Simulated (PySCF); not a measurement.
# C3H5Cl (SMILES C/C=C/Cl) at 6 levels

We compute a comparison of 6 runs (BHLYP/cc-pVDZ, M06-2X/cc-pVDZ, PBE/cc-pVDZ, r2SCAN/cc-pVDZ, revPBE/cc-pVDZ, wB97M-V/cc-pVDZ) of C3H5Cl. Input form: a Python script.

Program for the calculation: PySCF 2.14.0.

2 further runs of the same task are left out: 2 set aside as unsound or not needed.

## (1) The system as given

The species is C3H5Cl (9 atoms), meant as a singlet with charge 0. As SMILES, `C/C=C/Cl`. Geometry: relaxed at PBE0-D4/def2-TZVP.

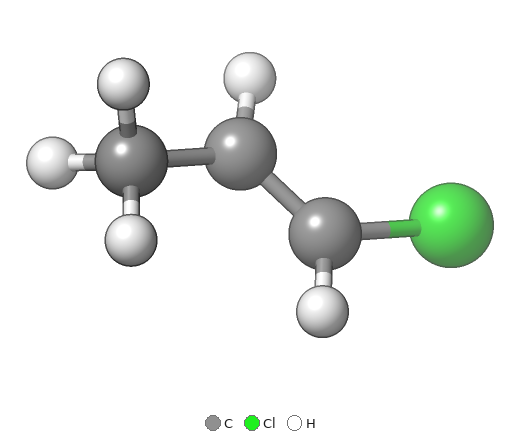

The structure, seen from a chosen angle (carbon grey, chlorine green, hydrogen white).

## (2) A single-point energy at BHLYP/cc-pVDZ (run 1)

File job.py:

```python
# C/C=C/Cl
from pyscf import gto, dft

molecule = gto.M(
    atom='''
C      0.328869     2.044155    -0.910394
C      0.150347    -0.745837    -0.588064
C     -0.513439    -1.841028     1.558382
Cl    -0.719759    -5.069134     1.933549
H     -0.943880     2.695921    -2.404091
H     -0.152104     3.044368     0.827946
H      2.240837     2.600339    -1.467958
H      0.591352    -1.927369    -2.207918
H     -0.982242    -0.801395     3.258511
''',
    verbose=4,
    spin=0,
    max_memory=1860,
    charge=0,
    basis='cc-pvdz',
    unit='bohr',
)

myscf = dft.RKS(molecule, xc='bhandhlyp')
myscf.grids.level = 5
myscf.conv_tol = 1e-10
myscf.kernel()
if not myscf.converged:
    myscf = myscf.newton().run(myscf.mo_coeff, myscf.mo_occ)

e_tot = myscf.e_tot
print('Final energy', e_tot)
```

Launch:

```
$ OMP_NUM_THREADS=1 python job.py
```

Output:

```text
PySCF version 2.14.0

[... 79 lines left out ...]
converged SCF energy = -577.437594395953
Final energy -577.4375943959528
```

It took 21 s on 1 thread of Arm Neoverse V1, shared host; peak memory 0.43 GiB.

## (3) The energy at M06-2X/cc-pVDZ (run 2)

File job.py:

```python
from pyscf import gto, dft

molecule = gto.M(
    atom='''
C        0.174030       1.081720      -0.481760
C        0.079560      -0.394680      -0.311190
C       -0.271700      -0.974230       0.824660
Cl      -0.380880      -2.682470       1.023190
H       -0.499480       1.426620      -1.272190
H       -0.080490       1.611010       0.438130
H        1.185800       1.376040      -0.776810
H        0.312930      -1.019920      -1.168380
H       -0.519780      -0.424080       1.724330
''',
    basis='cc-pvdz',
    verbose=3,
    spin=0,
    max_memory=1860,
)

calc0 = dft.RKS(molecule, xc='m06-2x')
calc0.conv_tol = 1e-10
calc0.grids.level = 5
calc0.kernel()
if not calc0.converged:
    calc0 = calc0.newton().run(calc0.mo_coeff, calc0.mo_occ)

etot = calc0.e_tot
print('E = %.10f Eh' % etot)
```

Launch:

```
$ OMP_NUM_THREADS=1 python job.py
```

Output:

```text
converged SCF energy = -577.436798621752
E = -577.4367986218 Eh
```

Run time: 39 s. Hardware: 1 thread of Arm Neoverse V1, shared host; peak memory 0.44 GiB.

## (4) The energy at PBE/cc-pVDZ (run 3)

File run.py:

```python
from pyscf import gto, dft

mol = gto.M(
    atom=[
    ('C', (0.174030, 1.081720, -0.481760)),
    ('C', (0.079560, -0.394680, -0.311190)),
    ('C', (-0.271700, -0.974230, 0.824660)),
    ('Cl', (-0.380880, -2.682470, 1.023190)),
    ('H', (-0.499480, 1.426620, -1.272190)),
    ('H', (-0.080490, 1.611010, 0.438130)),
    ('H', (1.185800, 1.376040, -0.776810)),
    ('H', (0.312930, -1.019920, -1.168380)),
    ('H', (-0.519780, -0.424080, 1.724330)),
],
    verbose=4,
    charge=0,
    basis='cc-pvdz',
    max_memory=1860,
)

mf = dft.RKS(mol)
mf.xc = 'pbe'
mf.conv_tol = 1e-10
mf.grids.level = 5
mf.kernel()
if not mf.converged:
    mf = mf.newton().run(mf.mo_coeff, mf.mo_occ)

e_tot = mf.e_tot
print(f'total energy: {e_tot:.8f} hartree')
```

Launch:

```
$ OMP_NUM_THREADS=1 python run.py
```

Output:

```text
PySCF version 2.14.0

[... 82 lines left out ...]
converged SCF energy = -577.16047386839
total energy: -577.16047387 hartree
```

Wall time 21 s (1 thread of Arm Neoverse V1, shared host); peak memory 0.43 GiB.

Runs 4 to 5 aren't shown in full; the table further down has their settings and results.

## (5) The energy at wB97M-V/cc-pVDZ (run 6)

File run.py:

```python
from pyscf import gto, dft

mol = gto.M(
    atom='''
C      0.328869     2.044155    -0.910394
C      0.150347    -0.745837    -0.588064
C     -0.513439    -1.841028     1.558382
Cl    -0.719759    -5.069134     1.933549
H     -0.943880     2.695921    -2.404091
H     -0.152104     3.044368     0.827946
H      2.240837     2.600339    -1.467958
H      0.591352    -1.927369    -2.207918
H     -0.982242    -0.801395     3.258511
''',
    unit='bohr',
    verbose=3,
    max_memory=1860,
    charge=0,
    basis='cc-pvdz',
)

mf = dft.RKS(mol)
mf.xc = 'wb97m-v'
mf.nlcgrids.level = 1
mf.grids.level = 5
mf.conv_tol = 1e-10
mf.kernel()
if not mf.converged:
    mf = mf.newton().run(mf.mo_coeff, mf.mo_occ)

etot = mf.e_tot
print(f'total energy: {etot:.8f} hartree')
```

Launch:

```
$ OMP_NUM_THREADS=1 python run.py
```

Output:

```text
converged SCF energy = -577.423739324264
total energy: -577.42373932 hartree
```

It took 1.7 min on 1 thread of Arm Neoverse V1, shared host; peak memory 0.48 GiB.

## (6) The series

| run | level | nlc grid | energy (Eh) | dipole moment (D) | HOMO energy (eV) | LUMO energy (eV) | wall time |
| --- | --- | --- | --- | --- | --- | --- | --- |
| 1 | BHLYP/cc-pVDZ | – | -577.437594 | 1.98 | -8.03 | 1.53 | 21 s |
| 2 | M06-2X/cc-pVDZ | – | -577.436799 | 1.93 | -8.19 | 1.29 | 39 s |
| 3 | PBE/cc-pVDZ | – | -577.160474 | 1.79 | -5.81 | -0.67 | 21 s |
| 4 | r2SCAN/cc-pVDZ | – | -577.409801 | 1.94 | -6.09 | -0.53 | 39 s |
| 5 | revPBE/cc-pVDZ | – | -577.396270 | 1.79 | -5.77 | -0.60 | 20 s |
| 6 | wB97M-V/cc-pVDZ | 1 | -577.423739 | 1.89 | -9.19 | 2.56 | 1.7 min |

## (7) Summary of results

| quantity | value |
| --- | --- |
| run 6: total energy | -577.42374 Eh |
| run 6: dipole moment | 1.89 D |
| run 6: HOMO energy | -9.19 eV |
| run 6: LUMO energy | 2.56 eV |
| run 6: HOMO–LUMO gap | 11.75 eV |

The dipole moment (its size) runs from 1.79 D (revPBE/cc-pVDZ) to 1.98 D (BHLYP/cc-pVDZ). The HOMO–LUMO gap runs from 5.15 eV (PBE/cc-pVDZ) to 11.75 eV (wB97M-V/cc-pVDZ). Totals of different functionals can't be ranked against each other. All runs together took 4.1 min, the longest 1.7 min.
